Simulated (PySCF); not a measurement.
# C₂H₈B₂O₂: NMR shifts at several levels of theory, part 2 of 2

PySCF 2.14.0. Atoms count from 0. The steps go on from the part before.

## (8) NMR shieldings: wB97X-D/pcSseg-1

The job: settings as JSON, then the geometry in Å.

```
{"job": {"kind": "nmr", "xc": "wB97X-D", "basis": "pcSseg-1", "pop": false}, "charge": 0, "multiplicity": 1}
C     -2.284210    -0.277580     0.662967
B     -1.194777     0.842475     0.790345
O      0.019969     0.718827     0.236795
B      1.211485     0.402570    -0.295526
O      2.099910    -0.276907     0.460424
C      3.377026    -0.618382    -0.004782
H     -1.985091    -1.123950     0.027824
H     -2.519507    -0.660483     1.671905
H     -3.228893     0.146618     0.283430
H     -1.417830     1.869426     1.402908
H      1.470474     0.738585    -1.431136
H      3.544674    -0.279342    -1.040824
H      3.504330    -1.711615     0.033635
H      4.141651    -0.161732     0.643220
```

With the program's defaults for keys left out, this is: GIAO wB97X-D/pcSseg-1 NMR shielding, non-relativistic, gas phase.

The log of the run:

```text
coarse grid: 11480 points
cycle   1  E = -281.0020275328  dE =  7.465e-01  |g| = 8.435e-01  |ddm| = 2.938e+00
cycle   2  E = -280.9729667041  dE =  2.906e-02  |g| = 9.892e-01  |ddm| = 9.964e-01
cycle   3  E = -281.1345600020  dE = -1.616e-01  |g| = 5.084e-02  |ddm| = 5.516e-01
cycle   4  E = -281.1351306575  dE = -5.707e-04  |g| = 2.976e-02  |ddm| = 5.575e-02
cycle   5  E = -281.1353278457  dE = -1.972e-04  |g| = 7.443e-03  |ddm| = 2.223e-02
cycle   6  E = -281.1353369268  dE = -9.081e-06  |g| = 3.136e-03  |ddm| = 6.234e-03
final grid: 110224 points
cycle   7  E = -281.1868342999  dE = -1.515e-04  |g| = 4.827e-03  |ddm| = 3.097e-02
cycle   8  E = -281.1868361646  dE = -1.865e-06  |g| = 4.813e-03  |ddm| = 7.536e-03
cycle   9  E = -281.1868400231  dE = -3.858e-06  |g| = 7.924e-04  |ddm| = 2.622e-03
cycle  10  E = -281.1868401709  dE = -1.478e-07  |g| = 2.939e-04  |ddm| = 1.025e-03
cycle  11  E = -281.1868401925  dE = -2.163e-08  |g| = 6.089e-05  |ddm| = 3.237e-04
cycle  12  E = -281.1868401942  dE = -1.660e-09  |g| = 3.268e-05  |ddm| = 9.500e-05
cycle  13  E = -281.1868401945  dE = -3.320e-10  |g| = 1.060e-05  |ddm| = 4.289e-05
converged SCF energy = -281.1868401945

GIAO shielding tensors (ppm)
atom      isotropic    diamagn.    paramagn.     s11        s22        s33       span
  0 C      174.062     254.603     -80.540    156.322    173.494    192.371     36.049
  1 B       56.726     193.113    -136.386      1.077     66.500    102.602    101.525
  2 O       82.864     393.548    -310.684     11.851     69.491    167.250    155.399
  3 B       79.339     199.786    -120.447     62.668     85.977     89.373     26.704
  4 O      213.552     399.484    -185.932     30.390    282.375    327.893    297.503
  5 C      128.571     238.965    -110.394    102.141    102.506    181.067     78.925
  6 H       31.127      33.357      -2.230     27.418     30.122     35.841      8.423
  7 H       30.748      29.715       1.033     27.614     28.538     36.093      8.479
  8 H       30.674      29.192       1.482     27.609     28.257     36.156      8.547
  9 H       26.137      29.593      -3.456     24.536     25.483     28.393      3.857
 10 H       27.038      32.164      -5.126     24.909     27.025     29.182      4.273
 11 H       27.561      27.223       0.338     24.621     26.114     31.946      7.325
 12 H       27.626      27.151       0.475     23.737     25.749     33.392      9.655
 13 H       27.616      25.878       1.738     23.742     25.631     33.473      9.730
```

Run time: 9.8 s. Hardware: 1 thread of Intel Xeon 6975P-C, shared host; peak memory 0.75 GiB.

In short: δ C5 56.0, C0 10.5, B1 44.9, B3 22.3, H9 5.24, H10 4.34 ppm.

## (9) NMR shieldings: LC-wPBE/pcSseg-1

Settings changed since step 8:

```diff
@@ -1,2 +1,2 @@
-{"job": {"kind": "nmr", "xc": "wB97X-D", "basis": "pcSseg-1", "pop": false}, "charge": 0, "multiplicity": 1}
+{"job": {"kind": "nmr", "xc": "LC-wPBE", "basis": "pcSseg-1", "pop": false}, "charge": 0, "multiplicity": 1}
 C     -2.284210    -0.277580     0.662967
```

With the program's defaults for keys left out, this is: GIAO LC-wPBE/pcSseg-1 NMR shielding, non-relativistic, gas phase.

The log of the run:

```text
coarse grid: 11480 points
cycle   1  E = -280.9029429121  dE =  8.332e-01  |g| = 8.313e-01  |ddm| = 2.915e+00
cycle   2  E = -280.9090265530  dE = -6.084e-03  |g| = 8.907e-01  |ddm| = 8.646e-01
cycle   3  E = -281.0347393551  dE = -1.257e-01  |g| = 4.933e-02  |ddm| = 4.615e-01
cycle   4  E = -281.0355150843  dE = -7.757e-04  |g| = 2.455e-02  |ddm| = 6.272e-02
cycle   5  E = -281.0356546749  dE = -1.396e-04  |g| = 7.490e-03  |ddm| = 2.120e-02
cycle   6  E = -281.0356648259  dE = -1.015e-05  |g| = 2.978e-03  |ddm| = 6.656e-03
cycle   7  E = -281.0356667125  dE = -1.887e-06  |g| = 6.207e-04  |ddm| = 2.730e-03
final grid: 110224 points
cycle   8  E = -281.0974670196  dE = -4.593e-05  |g| = 5.287e-03  |ddm| = 1.866e-02
cycle   9  E = -281.0974682739  dE = -1.254e-06  |g| = 4.883e-03  |ddm| = 4.523e-03
cycle  10  E = -281.0974723993  dE = -4.125e-06  |g| = 5.153e-04  |ddm| = 2.391e-03
cycle  11  E = -281.0974724465  dE = -4.722e-08  |g| = 1.817e-04  |ddm| = 4.064e-04
cycle  12  E = -281.0974724546  dE = -8.052e-09  |g| = 3.175e-05  |ddm| = 1.713e-04
cycle  13  E = -281.0974724549  dE = -3.511e-10  |g| = 1.379e-05  |ddm| = 4.856e-05
converged SCF energy = -281.0974724549

GIAO shielding tensors (ppm)
atom      isotropic    diamagn.    paramagn.     s11        s22        s33       span
  0 C      177.514     254.545     -77.031    159.144    177.850    195.547     36.403
  1 B       53.636     193.018    -139.382     -6.717     62.004    105.620    112.338
  2 O       84.940     393.763    -308.824     12.671     70.292    171.856    159.185
  3 B       78.013     199.880    -121.867     59.684     83.028     91.327     31.643
  4 O      220.892     398.847    -177.955     36.106    289.785    336.787    300.681
  5 C      133.073     238.994    -105.922    106.656    106.874    185.688     79.032
  6 H       31.009      33.213      -2.204     27.142     29.998     35.887      8.745
  7 H       30.660      29.653       1.007     27.409     28.367     36.205      8.796
  8 H       30.579      29.150       1.429     27.389     28.095     36.253      8.864
  9 H       25.992      29.477      -3.485     24.457     25.322     28.198      3.741
 10 H       26.908      32.029      -5.121     24.775     26.932     29.016      4.241
 11 H       27.528      27.158       0.370     24.475     26.170     31.938      7.463
 12 H       27.578      27.082       0.496     23.629     25.709     33.396      9.767
 13 H       27.569      25.858       1.711     23.638     25.585     33.483      9.845
```

It took 14 s on 1 thread of Intel Xeon 6975P-C, shared host; peak memory 0.75 GiB.

Key values: δ C5 55.5, C0 11.1, B1 47.6, B3 23.2, H9 5.33, H10 4.42 ppm.

## (10) NMR shieldings: PBE0/6-31G

Settings changed since step 9:

```diff
@@ -1,2 +1,2 @@
-{"job": {"kind": "nmr", "xc": "LC-wPBE", "basis": "pcSseg-1", "pop": false}, "charge": 0, "multiplicity": 1}
+{"job": {"kind": "nmr", "xc": "PBE0", "basis": "6-31G", "pop": true}, "charge": 0, "multiplicity": 1}
 C     -2.284210    -0.277580     0.662967
```

Method: GIAO PBE0/6-31G NMR shielding, non-relativistic, gas phase.

The log of the run:

```text
coarse grid: 11480 points
cycle   1  E = -280.8025128635  dE =  6.527e-01  |g| = 7.765e-01  |ddm| = 3.286e+00
cycle   2  E = -280.6458825418  dE =  1.566e-01  |g| = 1.196e+00  |ddm| = 1.556e+00
cycle   3  E = -280.9245586206  dE = -2.787e-01  |g| = 8.870e-02  |ddm| = 9.975e-01
cycle   4  E = -280.9261315391  dE = -1.573e-03  |g| = 3.653e-02  |ddm| = 9.640e-02
cycle   5  E = -280.9264101249  dE = -2.786e-04  |g| = 1.307e-02  |ddm| = 3.415e-02
cycle   6  E = -280.9264430926  dE = -3.297e-05  |g| = 1.570e-03  |ddm| = 1.030e-02
cycle   7  E = -280.9264436599  dE = -5.673e-07  |g| = 2.242e-04  |ddm| = 1.639e-03
final grid: 110224 points
cycle   8  E = -280.8801042725  dE = -5.122e-06  |g| = 9.272e-03  |ddm| = 1.589e-02
cycle   9  E = -280.8800891154  dE =  1.516e-05  |g| = 1.301e-02  |ddm| = 1.541e-02
cycle  10  E = -280.8801229405  dE = -3.383e-05  |g| = 1.121e-03  |ddm| = 9.325e-03
cycle  11  E = -280.8801232452  dE = -3.047e-07  |g| = 1.383e-04  |ddm| = 1.135e-03
cycle  12  E = -280.8801232497  dE = -4.518e-09  |g| = 3.824e-05  |ddm| = 1.468e-04
cycle  13  E = -280.8801232499  dE = -1.484e-10  |g| = 2.929e-05  |ddm| = 4.728e-05
converged SCF energy = -280.8801232499

GIAO shielding tensors (ppm)
atom      isotropic    diamagn.    paramagn.     s11        s22        s33       span
  0 C      187.672     251.708     -64.036    170.733    188.568    203.715     32.983
  1 B       72.787     191.832    -119.045     18.863     84.792    114.705     95.842
  2 O       84.141     404.024    -319.883     13.526     74.592    164.306    150.780
  3 B       95.330     198.313    -102.984     81.659    101.015    103.315     21.656
  4 O      212.027     399.333    -187.307     25.891    278.399    331.790    305.899
  5 C      146.208     237.805     -91.597    120.406    122.461    195.756     75.350
  6 H       32.052      31.588       0.465     28.347     30.849     36.961      8.614
  7 H       31.638      29.758       1.880     28.643     29.257     37.014      8.371
  8 H       31.565      29.554       2.010     28.694     28.991     37.009      8.315
  9 H       26.261      29.382      -3.122     24.998     25.234     28.550      3.552
 10 H       27.477      30.986      -3.509     25.808     27.119     29.505      3.697
 11 H       28.671      26.633       2.037     25.211     27.486     33.316      8.104
 12 H       28.529      26.956       1.573     24.430     26.773     34.383      9.953
 13 H       28.515      26.724       1.792     24.426     26.669     34.451     10.025
```

It took 4.1 s on 1 thread of Intel Xeon 6975P-C, shared host; peak memory 0.46 GiB.

In short: δ C5 53.3, C0 11.9, B1 40.4, B3 17.8, H9 6.35, H10 5.13 ppm.

## (11) Shielding tensors: PBE0/STO-3G

Settings changed since step 10:

```diff
@@ -1,2 +1,2 @@
-{"job": {"kind": "nmr", "xc": "PBE0", "basis": "6-31G", "pop": true}, "charge": 0, "multiplicity": 1}
+{"job": {"kind": "nmr", "xc": "PBE0", "basis": "STO-3G", "pop": true}, "charge": 0, "multiplicity": 1}
 C     -2.284210    -0.277580     0.662967
```

Level: GIAO PBE0/STO-3G NMR shielding, non-relativistic, gas phase.

The log of the run:

```text
coarse grid: 11480 points
cycle   1  E = -277.2830987798  dE =  6.770e-01  |g| = 6.296e-01  |ddm| = 4.474e+00
cycle   2  E = -277.1947555257  dE =  8.834e-02  |g| = 9.048e-01  |ddm| = 1.753e+00
cycle   3  E = -277.4108286083  dE = -2.161e-01  |g| = 9.077e-02  |ddm| = 9.771e-01
cycle   4  E = -277.4128242173  dE = -1.996e-03  |g| = 3.563e-02  |ddm| = 1.428e-01
cycle   5  E = -277.4131628330  dE = -3.386e-04  |g| = 8.808e-03  |ddm| = 4.890e-02
cycle   6  E = -277.4131874746  dE = -2.464e-05  |g| = 4.857e-04  |ddm| = 1.201e-02
cycle   7  E = -277.4131875572  dE = -8.261e-08  |g| = 1.475e-04  |ddm| = 9.568e-04
final grid: 110224 points
cycle   8  E = -277.3825070103  dE = -4.561e-06  |g| = 8.259e-03  |ddm| = 2.004e-02
cycle   9  E = -277.3824998398  dE =  7.171e-06  |g| = 9.769e-03  |ddm| = 2.035e-02
cycle  10  E = -277.3825264754  dE = -2.664e-05  |g| = 7.799e-04  |ddm| = 1.119e-02
cycle  11  E = -277.3825266466  dE = -1.712e-07  |g| = 1.742e-04  |ddm| = 1.068e-03
cycle  12  E = -277.3825266552  dE = -8.567e-09  |g| = 2.698e-05  |ddm| = 2.260e-04
cycle  13  E = -277.3825266554  dE = -1.952e-10  |g| = 8.240e-06  |ddm| = 3.927e-05
converged SCF energy = -277.3825266554

GIAO shielding tensors (ppm)
atom      isotropic    diamagn.    paramagn.     s11        s22        s33       span
  0 C      223.758     245.276     -21.518    212.481    227.949    230.844     18.363
  1 B       86.326     199.341    -113.015     44.910     85.652    128.415     83.505
  2 O      203.803     386.484    -182.681      4.229    258.547    348.632    344.403
  3 B      109.014     204.558     -95.544     88.386    116.647    122.008     33.623
  4 O      292.068     381.464     -89.397    106.544    337.085    432.574    326.030
  5 C      182.486     242.327     -59.841    157.500    163.476    226.481     68.981
  6 H       32.029      32.088      -0.059     27.410     30.390     38.288     10.878
  7 H       31.880      29.490       2.390     28.180     28.463     38.996     10.816
  8 H       31.747      29.099       2.649     27.860     28.521     38.861     11.002
  9 H       27.464      31.133      -3.668     26.222     26.512     29.660      3.438
 10 H       28.732      33.730      -4.998     26.659     28.039     31.499      4.840
 11 H       30.028      29.014       1.014     26.527     28.520     35.036      8.509
 12 H       29.863      28.684       1.179     26.176     27.414     35.998      9.822
 13 H       29.856      27.212       2.644     26.147     27.298     36.121      9.974
```

Run time: 2.2 s. Hardware: 1 thread of Intel Xeon 6975P-C, shared host; peak memory 0.43 GiB.

In short: δ C5 52.2, C0 10.9, B1 42.4, B3 19.7, H9 5.14, H10 3.87 ppm.

## (12) Comparing the runs: NMR shifts

Shifts (ppm) of some atoms, chosen among heavy atoms and hydrogens apart, means over like atoms, with basis size and wall time:

```
               run    C5    H9   H11    B1    B3     O2     O4  functions   time
     PBE0/pcSseg-1  55.8  5.40  3.81  46.1  22.2  266.4  128.7        142  7.6 s
 mPW1PW91/pcSseg-1  55.9  5.35  3.80  46.0  22.2  263.7  127.4        142  7.4 s
     WP04/pcSseg-1  57.4  4.71  3.65  44.8  21.8  229.1  115.4        142  7.8 s
    B97-2/pcSseg-1  55.5  5.28  3.79  44.1  21.4  253.6  123.4        142  7.3 s
BHandHLYP/pcSseg-1  54.3  5.13  3.74  47.2  24.1  247.8  116.7        142  7.3 s
CAM-B3LYP/pcSseg-1  56.0  5.29  3.84  47.9  23.2  267.3  129.5        142   10 s
  wB97X-D/pcSseg-1  56.0  5.24  3.78  44.9  22.3  250.3  119.6        142  9.8 s
  LC-wPBE/pcSseg-1  55.5  5.33  3.77  47.6  23.2  253.8  117.8        142   14 s
        PBE0/6-31G  53.3  6.35  4.04  40.4  17.8  234.3  106.5         70  4.1 s
       PBE0/STO-3G  52.2  5.14  2.69  42.4  19.7  137.9   49.6         38  2.2 s
```

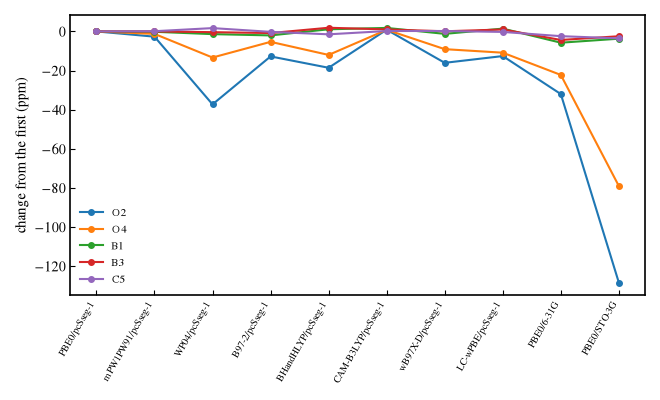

How five of the tabulated atoms move from run to run.

## (13) Summary of results

This closing draws on all 2 parts.

```
                                                              quantity                                             value
                                ¹³C shifts against TMS (PBE0/pcSseg-1)                                    55.8, 11.1 ppm
¹H shifts against TMS (PBE0/pcSseg-1, means over atoms taken as alike)                        5.40, 4.44, 3.81, 0.57 ppm
                           ¹¹B shifts against BF3·OEt2 (PBE0/pcSseg-1)                                    46.1, 22.2 ppm
                                ¹⁷O shifts against H2O (PBE0/pcSseg-1)                                  266.4, 128.7 ppm
                        range of the shift of O2 (minimal bases aside)                                229.1 to 267.3 ppm
                                         property runs in this session  10, of which 0 failed and 1 gave unsound results
```

What this shows: Single values in the summary come from the first sound run of each kind (PBE0/pcSseg-1), which need not be the best level. C5 (methyl carbon bonded to O) lies farthest downfield among carbon, at 55.8 ppm; deshielded by the electronegative neighbour. At PBE0/pcSseg-1: The largest span, 309 ppm, is at O4, where the paramagnetic term is -193 ppm. Leaving out the minimal-basis runs, which are unusable for shieldings: Across the 9 runs the shift of O2 moves most, between 229.1 (WP04/pcSseg-1) and 267.3 ppm (CAM-B3LYP/pcSseg-1). Part of that comes from the computed reference.
